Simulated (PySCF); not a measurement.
## Electronic structure of C3H6F3NSi in real space

Input file:

```
{"job": {"kind": "uv", "xc": "PBE0", "basis": "def2-SVPD", "nstates": 6, "ntriplets": 2}, "charge": 0, "multiplicity": 1}
F      2.603350     0.697468     1.226191
C      2.349292    -0.125439     0.212712
F      3.318481    -1.020278     0.085627
C      1.268199    -0.012014    -0.547509
F      1.084962    -0.892289    -1.549927
C      0.145433     0.968380    -0.330662
N     -0.947372     0.393433     0.408328
Si    -2.116634    -0.658182    -0.314008
H      0.538209     1.845504     0.192939
H     -0.230126     1.270623    -1.310829
H     -0.702352     0.231199     1.373619
H     -2.604923     0.086213    -1.473661
H     -3.105667    -0.822509     0.746341
H     -1.601530    -1.962581    -0.746307
```

Command:

```sh
OMP_NUM_THREADS=1 python probes_run.py task.json out
```

Geometry: GFN2-xTB.

These are results of PBE0/def2-SVPD, SCF density, gas phase (PySCF), not measurements.

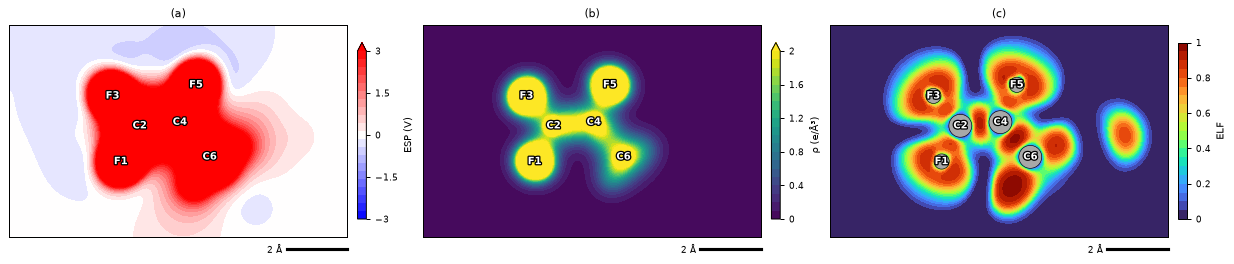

Figure 1. (a) electrostatic potential; (b) total electron density; (c) ELF on the plane of atoms C2, C4 and C6. Grey discs cover the atomic cores in the ELF map.

> Interpret the plot.

The section cuts through F and C sites. C–F (1.33 Å): ρ at the midpoint is about 2.4 e/Å³; the ELF peaks at about 0.85 between the atoms; a polar covalent bond. C–C (1.33 Å): the density is about 2.3 e/Å³ at the midpoint; the ELF peaks at about 0.90 between the atoms (a short, multiple covalent bond). C–C (1.51 Å): the density is about 1.7 e/Å³ at the midpoint; the ELF peaks at about 0.95 between the atoms, as expected for a shared electron pair. The ELF also peaks beside F1, F3 and F5, away from the bonds: lone-pair regions. In this plane, outside the dense part of the molecule, the potential is most negative (−0.7 V) near F5.

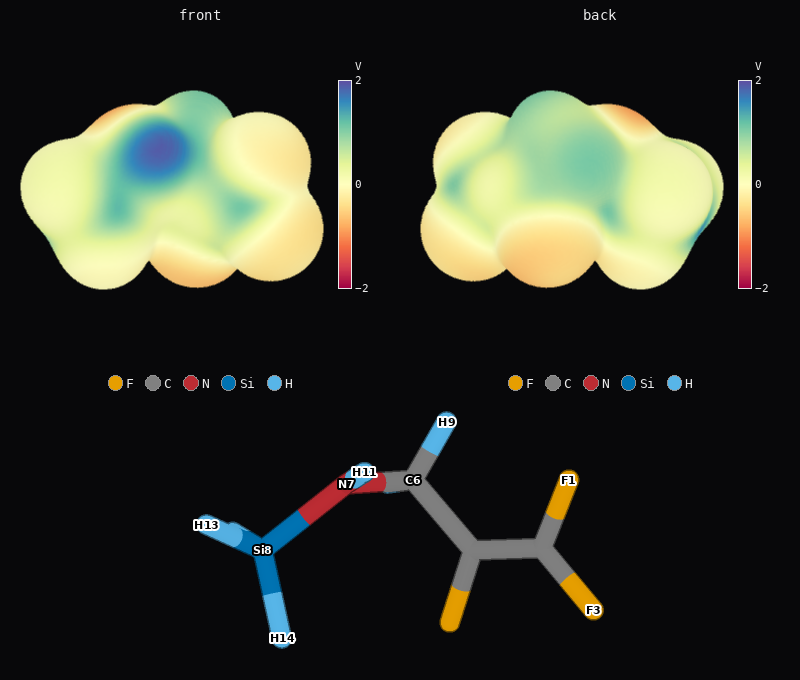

Figure 2. The molecular electrostatic potential painted on the density surface at 0.002 e/bohr³, seen from the front and from behind; red is negative and blue positive. The bare structure is drawn below in the same view.

> Where is the surface potential most negative and most positive?

The most negative region (about −0.8 V) lies over N7, the most positive (about +1.8 V) over H11.

The TDDFT PBE0/def2-SVPD run behind this (14 atoms in its input) took 66 s (wall time) on one thread of Arm Neoverse N1, with a peak memory of 0.9 GiB. The host was shared with other jobs, which can slow a run.
